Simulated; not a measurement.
# Molecular dynamics of GaNH₆ (part 1 of 3)

The run: molecular dynamics of GaNH₆. Method and program: RKS PBE/def2-SVP.

It belongs to a series of runs on one base structure; here: dynamics from the highest image of the converged band. Figures and captions count atoms from 1; the log counts them from 0 in places.

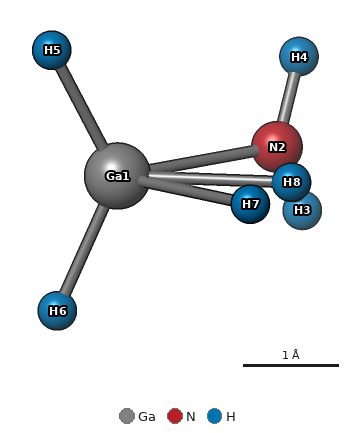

**Figure 1.** The input geometry (ball-and-stick view, seen at a tilt; atoms are numbered from 1 in the order of the input). Sticks mark near contacts.

### Results in brief

- outcome: finished
- mean temperature over the second half: 774 K
- trajectory: 200 steps, 100 fs
- ensemble: nve
- temperature in the input: 300.0 K
- time step: 0.5 fs
- potential energy (last step): −53946.7544 eV
- mean-field energy (last step): −53946.7544 eV
- largest force (length of the vector) (last step): 2.507 eV/Å
- hardware: 1 thread of Arm Neoverse V2, 24 GiB of memory available, shared host
- wall time: 4.8 min
- peak memory: 0.15 GiB

### Notes

So short a trajectory is not equilibrated.

### The input
```yaml
crystal:
  periodic: [false, false, false]
  atoms:
    - { symbol: Ga, position_ang: [-0.010589, 0.007344, 0.168741] }
    - { symbol: "N", position_ang: [-0.037813, 0.294172, 2.135659] }
    - { symbol: H, position_ang: [-0.84167, -0.043155, 2.677344] }
    - { symbol: H, position_ang: [0.821959, 0.14414, 2.675692] }
    - { symbol: H, position_ang: [1.434856, -0.159457, -0.427013] }
    - { symbol: H, position_ang: [-1.384196, -0.482897, -0.418501] }
    - { symbol: H, position_ang: [-0.221611, 1.878372, 0.391716] }
    - { symbol: H, position_ang: [-0.178239, 1.499981, 1.29166] }
basis:
  gaussian: { orbitals: def2-SVP }
hamiltonian:
  xc: pbe
md:
  timestep: 0.5
  n_steps: 200
  ensemble: nve
  temperature: 300.0
  initial_velocities: maxwell_boltzmann
  seed: 7669
```

Launched with:
```bash
dft run input.yaml --threads 1 --pin off --max-ram 2048MiB --backend cpu --events-out ev --progress --plain --runs-dir out
```

### The program's output
```
Engine: dft, aarch64-unknown-linux-gnu
Functional definition: PBE
  parameter kappa = 0.804
  parameter beta = 0.06672455060314922
  exchange = pbe_x(kappa = kappa, mu = beta*pi^2/3)
  correlation = pbe_c(beta = beta)
875 factors; their error is unknown
mean field evaluation 1: about -53937.8359 eV, gradient 6.7e1 eV
mean field evaluation 2: about -53896.0458 eV, gradient 1.3e2 eV
mean field evaluation 4: about -53946.1135 eV, gradient 1.2e1 eV
mean field evaluation 8: about -53946.3167 eV, gradient 2.6e-1 eV
mean field evaluation 16: about -53946.2799 eV, gradient 8.2e-5 eV
mean field -53946.27991625 eV, -1982.4892208203 hartree, gradient 1.2e-5 eV, S^2 0.000000; 0 other end points of the search recorded, 0 dependent functions left out
the calculation of the forces begins
reference -53946.27995441 eV, -1982.4892222229 hartree; 22, 22 occupied and 54, 54 virtual orbitals, 875 factors
md step     0: t =     0.00 fs  T =   300.0 K  F+E_penalty+E_count = -53946.27991625 eV  E_kin = 0.232668 eV  conserved = -53946.04724825 eV  (26 SCF iters)
these checks for a lower state are left out or cut short: starts, cluster_reference, orbital_swaps, neighbouring_geometries, increment
875 factors; their error is unknown
mean field -53946.27625833 eV, -1982.4890863942 hartree, gradient 1.0e-5 eV, S^2 0.000000; 0 other end points of the search recorded, 0 dependent functions left out
the calculation of the forces begins
reference -53946.27629643 eV, -1982.4890877945 hartree; 22, 22 occupied and 54, 54 virtual orbitals, 875 factors
md step     1: t =     0.50 fs  T =   295.4 K  F+E_penalty+E_count = -53946.27625833 eV  E_kin = 0.229090 eV  conserved = -53946.04716880 eV  (29 SCF iters)
[... from here on the SCF iterations and repeated set-up lines of each step are left out, up to the last step ...]
md step     2: t =     1.00 fs  T =   282.9 K  F+E_penalty+E_count = -53946.26636531 eV  E_kin = 0.219375 eV  conserved = -53946.04699067 eV  (29 SCF iters)
md step     3: t =     1.50 fs  T =   265.8 K  F+E_penalty+E_count = -53946.25293241 eV  E_kin = 0.206151 eV  conserved = -53946.04678134 eV  (29 SCF iters)
md step     4: t =     2.00 fs  T =   248.2 K  F+E_penalty+E_count = -53946.23913651 eV  E_kin = 0.192509 eV  conserved = -53946.04662795 eV  (29 SCF iters)
md step     5: t =     2.50 fs  T =   233.0 K  F+E_penalty+E_count = -53946.22732078 eV  E_kin = 0.180731 eV  conserved = -53946.04659027 eV  (29 SCF iters)
md step     6: t =     3.00 fs  T =   221.1 K  F+E_penalty+E_count = -53946.21810518 eV  E_kin = 0.171443 eV  conserved = -53946.04666245 eV  (29 SCF iters)
md step     7: t =     3.50 fs  T =   211.0 K  F+E_penalty+E_count = -53946.21044187 eV  E_kin = 0.163657 eV  conserved = -53946.04678450 eV  (29 SCF iters)
md step     8: t =     4.00 fs  T =   200.7 K  F+E_penalty+E_count = -53946.20251660 eV  E_kin = 0.155638 eV  conserved = -53946.04687903 eV  (29 SCF iters)
md step     9: t =     4.50 fs  T =   188.3 K  F+E_penalty+E_count = -53946.19291720 eV  E_kin = 0.146022 eV  conserved = -53946.04689546 eV  (28 SCF iters)
md step    10: t =     5.00 fs  T =   173.5 K  F+E_penalty+E_count = -53946.18141617 eV  E_kin = 0.134587 eV  conserved = -53946.04682872 eV  (28 SCF iters)
md step    11: t =     5.50 fs  T =   157.8 K  F+E_penalty+E_count = -53946.16906774 eV  E_kin = 0.122357 eV  conserved = -53946.04671118 eV  (28 SCF iters)
md step    12: t =     6.00 fs  T =   143.3 K  F+E_penalty+E_count = -53946.15772189 eV  E_kin = 0.111130 eV  conserved = -53946.04659158 eV  (28 SCF iters)
md step    13: t =     6.50 fs  T =   132.5 K  F+E_penalty+E_count = -53946.14926675 eV  E_kin = 0.102751 eV  conserved = -53946.04651541 eV  (28 SCF iters)
md step    14: t =     7.00 fs  T =   126.9 K  F+E_penalty+E_count = -53946.14490740 eV  E_kin = 0.098396 eV  conserved = -53946.04651090 eV  (29 SCF iters)
md step    15: t =     7.50 fs  T =   126.5 K  F+E_penalty+E_count = -53946.14469882 eV  E_kin = 0.098111 eV  conserved = -53946.04658828 eV  (30 SCF iters)
md step    16: t =     8.00 fs  T =   129.8 K  F+E_penalty+E_count = -53946.14742057 eV  E_kin = 0.100691 eV  conserved = -53946.04672970 eV  (30 SCF iters)
md step    17: t =     8.50 fs  T =   134.0 K  F+E_penalty+E_count = -53946.15085554 eV  E_kin = 0.103960 eV  conserved = -53946.04689559 eV  (30 SCF iters)
md step    18: t =     9.00 fs  T =   135.9 K  F+E_penalty+E_count = -53946.15242958 eV  E_kin = 0.105400 eV  conserved = -53946.04702967 eV  (27 SCF iters)
md step    19: t =     9.50 fs  T =   132.8 K  F+E_penalty+E_count = -53946.15010498 eV  E_kin = 0.103031 eV  conserved = -53946.04707365 eV  (29 SCF iters)
md step    20: t =    10.00 fs  T =   124.2 K  F+E_penalty+E_count = -53946.14328130 eV  E_kin = 0.096290 eV  conserved = -53946.04699170 eV  (29 SCF iters)
md step    21: t =    10.50 fs  T =   111.6 K  F+E_penalty+E_count = -53946.13332745 eV  E_kin = 0.086534 eV  conserved = -53946.04679394 eV  (29 SCF iters)
md step    22: t =    11.00 fs  T =    99.1 K  F+E_penalty+E_count = -53946.12338535 eV  E_kin = 0.076840 eV  conserved = -53946.04654546 eV  (29 SCF iters)
md step    23: t =    11.50 fs  T =    91.6 K  F+E_penalty+E_count = -53946.11735039 eV  E_kin = 0.071011 eV  conserved = -53946.04633986 eV  (29 SCF iters)
md step    24: t =    12.00 fs  T =    93.1 K  F+E_penalty+E_count = -53946.11843270 eV  E_kin = 0.072183 eV  conserved = -53946.04624990 eV  (29 SCF iters)
md step    25: t =    12.50 fs  T =   105.4 K  F+E_penalty+E_count = -53946.12805646 eV  E_kin = 0.081772 eV  conserved = -53946.04628404 eV  (29 SCF iters)
md step    26: t =    13.00 fs  T =   128.1 K  F+E_penalty+E_count = -53946.14572702 eV  E_kin = 0.099340 eV  conserved = -53946.04638659 eV  (29 SCF iters)
md step    27: t =    13.50 fs  T =   159.1 K  F+E_penalty+E_count = -53946.16987510 eV  E_kin = 0.123399 eV  conserved = -53946.04647658 eV  (29 SCF iters)
md step    28: t =    14.00 fs  T =   196.8 K  F+E_penalty+E_count = -53946.19910012 eV  E_kin = 0.152605 eV  conserved = -53946.04649557 eV  (29 SCF iters)
md step    29: t =    14.50 fs  T =   240.7 K  F+E_penalty+E_count = -53946.23310211 eV  E_kin = 0.186670 eV  conserved = -53946.04643227 eV  (29 SCF iters)
md step    30: t =    15.00 fs  T =   292.2 K  F+E_penalty+E_count = -53946.27290566 eV  E_kin = 0.226584 eV  conserved = -53946.04632184 eV  (29 SCF iters)
md step    31: t =    15.50 fs  T =   353.5 K  F+E_penalty+E_count = -53946.32036754 eV  E_kin = 0.274134 eV  conserved = -53946.04623312 eV  (29 SCF iters)
md step    32: t =    16.00 fs  T =   426.7 K  F+E_penalty+E_count = -53946.37716190 eV  E_kin = 0.330904 eV  conserved = -53946.04625765 eV  (29 SCF iters)
md step    33: t =    16.50 fs  T =   511.8 K  F+E_penalty+E_count = -53946.44344368 eV  E_kin = 0.396945 eV  conserved = -53946.04649854 eV  (28 SCF iters)
md step    34: t =    17.00 fs  T =   605.2 K  F+E_penalty+E_count = -53946.51638756 eV  E_kin = 0.469338 eV  conserved = -53946.04704986 eV  (28 SCF iters)
md step    35: t =    17.50 fs  T =   697.6 K  F+E_penalty+E_count = -53946.58898375 eV  E_kin = 0.541052 eV  conserved = -53946.04793180 eV  (29 SCF iters)
md step    36: t =    18.00 fs  T =   775.1 K  F+E_penalty+E_count = -53946.65007806 eV  E_kin = 0.601116 eV  conserved = -53946.04896256 eV  (28 SCF iters)
md step    37: t =    18.50 fs  T =   822.4 K  F+E_penalty+E_count = -53946.68746567 eV  E_kin = 0.637843 eV  conserved = -53946.04962217 eV  (27 SCF iters)
md step    38: t =    19.00 fs  T =   833.5 K  F+E_penalty+E_count = -53946.69563010 eV  E_kin = 0.646463 eV  conserved = -53946.04916668 eV  (27 SCF iters)
md step    39: t =    19.50 fs  T =   823.2 K  F+E_penalty+E_count = -53946.68578032 eV  E_kin = 0.638458 eV  conserved = -53946.04732274 eV  (26 SCF iters)
md step    40: t =    20.00 fs  T =   828.9 K  F+E_penalty+E_count = -53946.68803550 eV  E_kin = 0.642863 eV  conserved = -53946.04517248 eV  (26 SCF iters)
md step    41: t =    20.50 fs  T =   889.6 K  F+E_penalty+E_count = -53946.73463953 eV  E_kin = 0.689971 eV  conserved = -53946.04466850 eV  (26 SCF iters)
md step    42: t =    21.00 fs  T =  1013.8 K  F+E_penalty+E_count = -53946.83271773 eV  E_kin = 0.786269 eV  conserved = -53946.04644911 eV  (26 SCF iters)
md step    43: t =    21.50 fs  T =  1169.2 K  F+E_penalty+E_count = -53946.95583473 eV  E_kin = 0.906823 eV  conserved = -53946.04901165 eV  (26 SCF iters)
md step    44: t =    22.00 fs  T =  1307.9 K  F+E_penalty+E_count = -53947.06492931 eV  E_kin = 1.014342 eV  conserved = -53946.05058722 eV  (25 SCF iters)
md step    45: t =    22.50 fs  T =  1396.9 K  F+E_penalty+E_count = -53947.13408142 eV  E_kin = 1.083379 eV  conserved = -53946.05070228 eV  (26 SCF iters)
md step    46: t =    23.00 fs  T =  1430.1 K  F+E_penalty+E_count = -53947.15895681 eV  E_kin = 1.109097 eV  conserved = -53946.04986008 eV  (25 SCF iters)
md step    47: t =    23.50 fs  T =  1420.8 K  F+E_penalty+E_count = -53947.15059735 eV  E_kin = 1.101914 eV  conserved = -53946.04868317 eV  (26 SCF iters)
md step    48: t =    24.00 fs  T =  1390.9 K  F+E_penalty+E_count = -53947.12628710 eV  E_kin = 1.078733 eV  conserved = -53946.04755388 eV  (27 SCF iters)
md step    49: t =    24.50 fs  T =  1362.6 K  F+E_penalty+E_count = -53947.10339210 eV  E_kin = 1.056749 eV  conserved = -53946.04664265 eV  (27 SCF iters)
md step    50: t =    25.00 fs  T =  1354.2 K  F+E_penalty+E_count = -53947.09630599 eV  E_kin = 1.050286 eV  conserved = -53946.04601990 eV  (28 SCF iters)
md step    51: t =    25.50 fs  T =  1378.7 K  F+E_penalty+E_count = -53947.11501807 eV  E_kin = 1.069289 eV  conserved = -53946.04572900 eV  (28 SCF iters)
md step    52: t =    26.00 fs  T =  1442.1 K  F+E_penalty+E_count = -53947.16422126 eV  E_kin = 1.118406 eV  conserved = -53946.04581493 eV  (28 SCF iters)
md step    53: t =    26.50 fs  T =  1542.4 K  F+E_penalty+E_count = -53947.24251468 eV  E_kin = 1.196185 eV  conserved = -53946.04632928 eV  (27 SCF iters)
md step    54: t =    27.00 fs  T =  1668.9 K  F+E_penalty+E_count = -53947.34166395 eV  E_kin = 1.294359 eV  conserved = -53946.04730512 eV  (27 SCF iters)
md step    55: t =    27.50 fs  T =  1802.0 K  F+E_penalty+E_count = -53947.44629493 eV  E_kin = 1.397596 eV  conserved = -53946.04869879 eV  (26 SCF iters)
md step    56: t =    28.00 fs  T =  1914.4 K  F+E_penalty+E_count = -53947.53500440 eV  E_kin = 1.484741 eV  conserved = -53946.05026290 eV  (27 SCF iters)
md step    57: t =    28.50 fs  T =  1977.1 K  F+E_penalty+E_count = -53947.58474643 eV  E_kin = 1.533356 eV  conserved = -53946.05139089 eV  (27 SCF iters)
md step    58: t =    29.00 fs  T =  1971.8 K  F+E_penalty+E_count = -53947.58040687 eV  E_kin = 1.529235 eV  conserved = -53946.05117185 eV  (25 SCF iters)
md step    59: t =    29.50 fs  T =  1906.9 K  F+E_penalty+E_count = -53947.52796531 eV  E_kin = 1.478907 eV  conserved = -53946.04905799 eV  (27 SCF iters)
md step    60: t =    30.00 fs  T =  1824.3 K  F+E_penalty+E_count = -53947.46086734 eV  E_kin = 1.414848 eV  conserved = -53946.04601920 eV  (27 SCF iters)
md step    61: t =    30.50 fs  T =  1779.2 K  F+E_penalty+E_count = -53947.42431637 eV  E_kin = 1.379854 eV  conserved = -53946.04446259 eV  (27 SCF iters)
md step    62: t =    31.00 fs  T =  1799.0 K  F+E_penalty+E_count = -53947.44099030 eV  E_kin = 1.395242 eV  conserved = -53946.04574799 eV  (25 SCF iters)
md step    63: t =    31.50 fs  T =  1861.7 K  F+E_penalty+E_count = -53947.49231206 eV  E_kin = 1.443831 eV  conserved = -53946.04848101 eV  (26 SCF iters)
md step    64: t =    32.00 fs  T =  1917.3 K  F+E_penalty+E_count = -53947.53743602 eV  E_kin = 1.487019 eV  conserved = -53946.05041701 eV  (26 SCF iters)
md step    65: t =    32.50 fs  T =  1927.2 K  F+E_penalty+E_count = -53947.54537989 eV  E_kin = 1.494647 eV  conserved = -53946.05073267 eV  (26 SCF iters)
md step    66: t =    33.00 fs  T =  1881.0 K  F+E_penalty+E_count = -53947.50873144 eV  E_kin = 1.458809 eV  conserved = -53946.04992266 eV  (26 SCF iters)
md step    67: t =    33.50 fs  T =  1791.3 K  F+E_penalty+E_count = -53947.43797293 eV  E_kin = 1.389252 eV  conserved = -53946.04872049 eV  (27 SCF iters)
md step    68: t =    34.00 fs  T =  1680.5 K  F+E_penalty+E_count = -53947.35086663 eV  E_kin = 1.303295 eV  conserved = -53946.04757174 eV  (27 SCF iters)
md step    69: t =    34.50 fs  T =  1571.3 K  F+E_penalty+E_count = -53947.26528556 eV  E_kin = 1.218635 eV  conserved = -53946.04665062 eV  (27 SCF iters)
md step    70: t =    35.00 fs  T =  1482.8 K  F+E_penalty+E_count = -53947.19600638 eV  E_kin = 1.149999 eV  conserved = -53946.04600697 eV  (27 SCF iters)
md step    71: t =    35.50 fs  T =  1428.4 K  F+E_penalty+E_count = -53947.15350599 eV  E_kin = 1.107833 eV  conserved = -53946.04567345 eV  (27 SCF iters)
md step    72: t =    36.00 fs  T =  1415.2 K  F+E_penalty+E_count = -53947.14323709 eV  E_kin = 1.097539 eV  conserved = -53946.04569811 eV  (27 SCF iters)
md step    73: t =    36.50 fs  T =  1442.4 K  F+E_penalty+E_count = -53947.16479321 eV  E_kin = 1.118645 eV  conserved = -53946.04614810 eV  (27 SCF iters)
md step    74: t =    37.00 fs  T =  1500.7 K  F+E_penalty+E_count = -53947.21094285 eV  E_kin = 1.163865 eV  conserved = -53946.04707773 eV  (27 SCF iters)
md step    75: t =    37.50 fs  T =  1571.2 K  F+E_penalty+E_count = -53947.26704310 eV  E_kin = 1.218589 eV  conserved = -53946.04845386 eV  (27 SCF iters)
md step    76: t =    38.00 fs  T =  1627.2 K  F+E_penalty+E_count = -53947.31203436 eV  E_kin = 1.262020 eV  conserved = -53946.05001433 eV  (27 SCF iters)
md step    77: t =    38.50 fs  T =  1640.0 K  F+E_penalty+E_count = -53947.32305877 eV  E_kin = 1.271939 eV  conserved = -53946.05112009 eV  (26 SCF iters)
md step    78: t =    39.00 fs  T =  1591.9 K  F+E_penalty+E_count = -53947.28548950 eV  E_kin = 1.234631 eV  conserved = -53946.05085864 eV  (27 SCF iters)
md step    79: t =    39.50 fs  T =  1492.2 K  F+E_penalty+E_count = -53947.20602820 eV  E_kin = 1.157254 eV  conserved = -53946.04877372 eV  (27 SCF iters)
md step    80: t =    40.00 fs  T =  1381.9 K  F+E_penalty+E_count = -53947.11768657 eV  E_kin = 1.071736 eV  conserved = -53946.04595030 eV  (27 SCF iters)
md step    81: t =    40.50 fs  T =  1312.5 K  F+E_penalty+E_count = -53947.06260877 eV  E_kin = 1.017942 eV  conserved = -53946.04466714 eV  (26 SCF iters)
md step    82: t =    41.00 fs  T =  1307.1 K  F+E_penalty+E_count = -53947.05969569 eV  E_kin = 1.013764 eV  conserved = -53946.04593137 eV  (27 SCF iters)
md step    83: t =    41.50 fs  T =  1343.9 K  F+E_penalty+E_count = -53947.09056876 eV  E_kin = 1.042296 eV  conserved = -53946.04827271 eV  (27 SCF iters)
md step    84: t =    42.00 fs  T =  1379.5 K  F+E_penalty+E_count = -53947.11964395 eV  E_kin = 1.069871 eV  conserved = -53946.04977280 eV  (27 SCF iters)
md step    85: t =    42.50 fs  T =  1382.3 K  F+E_penalty+E_count = -53947.12193961 eV  E_kin = 1.072026 eV  conserved = -53946.04991315 eV  (27 SCF iters)
md step    86: t =    43.00 fs  T =  1345.1 K  F+E_penalty+E_count = -53947.09244820 eV  E_kin = 1.043231 eV  conserved = -53946.04921761 eV  (27 SCF iters)
```
